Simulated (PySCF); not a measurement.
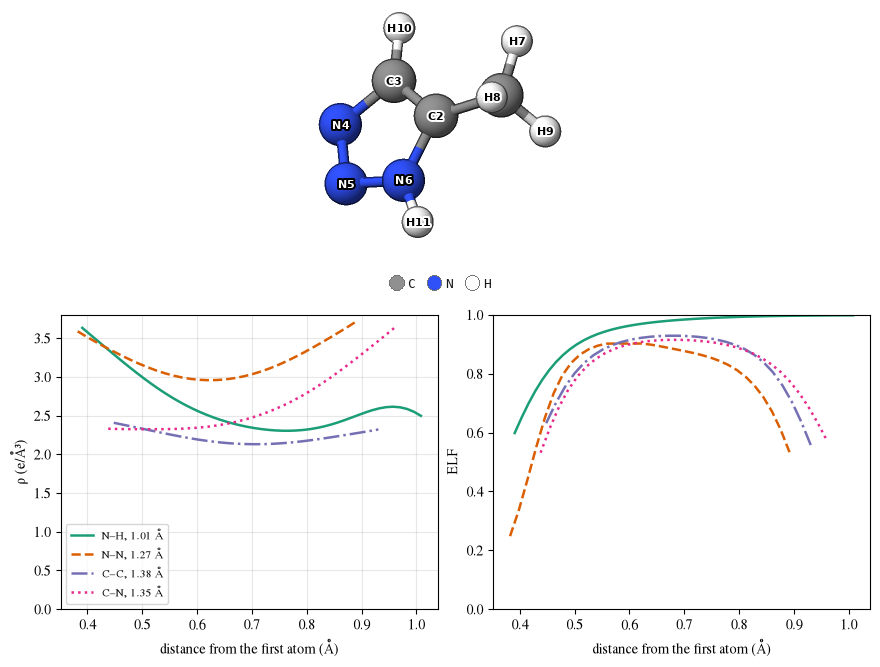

Figure 1: C3H5N3 (SMILES Cc1cnn[nH]1). Total electron density and ELF along straight lines between neighbouring atoms. The curves leave out the atomic cores. The structure is drawn too.

Geometry: GFN2-xTB.

Level of theory: PBE0/pcSseg-1, SCF density, gas phase, non-relativistic in PySCF 2.14.0.

Input file:

```
{"job": {"kind": "nmr", "xc": "PBE0", "basis": "pcSseg-1"}, "charge": 0, "multiplicity": 1}
C     -1.426061     0.095992    -0.427531
C     -0.007568     0.047157    -0.004724
C      0.922250     1.022575     0.285796
N      2.079874     0.421854     0.623979
N      1.934983    -0.842489     0.564759
N      0.683964    -1.104916     0.187620
H     -1.748008     1.130202    -0.510213
H     -1.556264    -0.390403    -1.394335
H     -2.060708    -0.411918     0.298706
H      0.823782     2.087781     0.269984
H      0.359180    -2.053165     0.079993
```

Command:

```sh
OMP_NUM_THREADS=1 python probes_run.py task.json out
```

### What kind of bonding do the profiles show?

N–H (1.01 Å): ρ is about 3 e/Å³ halfway; the ELF climbs to about 1 towards the hydrogen, as it does in any bond to H; a covalent bond by its length.
N–N (1.27 Å): the density is about 3 e/Å³ at the midpoint; the ELF peaks at about 0.90 between the atoms: localised, covalent bonding.
C–C (1.38 Å): ρ at the midpoint is about 2.1 e/Å³; the ELF peaks at about 0.95 between the atoms (localised, covalent bonding).
C–N (1.35 Å): ρ at the midpoint is about 2.4 e/Å³; the ELF peaks at about 0.90 between the atoms, as expected for a covalent bond.

The PBE0/pcSseg-1 NMR shielding run behind this (11 atoms in its input) took 9.7 s of wall time on one thread of AMD EPYC 9R14, with a peak memory of 0.57 GiB. The host was shared with other jobs.
